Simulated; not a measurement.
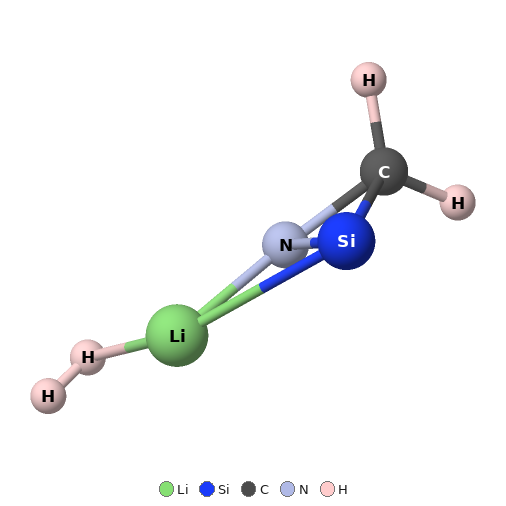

The computed structure is the end point of a PBE0-D4/def2-TZVP optimisation. No frequency run is at hand to confirm it as a minimum. Method: RKS PBE0-D4/def2-TZVPP.

Estimate the HOMO energy (Kohn–Sham orbital).

−5.47 eV.

Estimate the dispersion correction.

−11.8 kJ/mol.

What is the HOMO–LUMO gap?

4.57 eV.

The PBE0-D4/def2-TZVPP run behind this (8 atoms in its input) took 3.4 s of wall time on 2 threads of Intel Xeon Platinum 8488C. The host was shared, and the program was a development build.
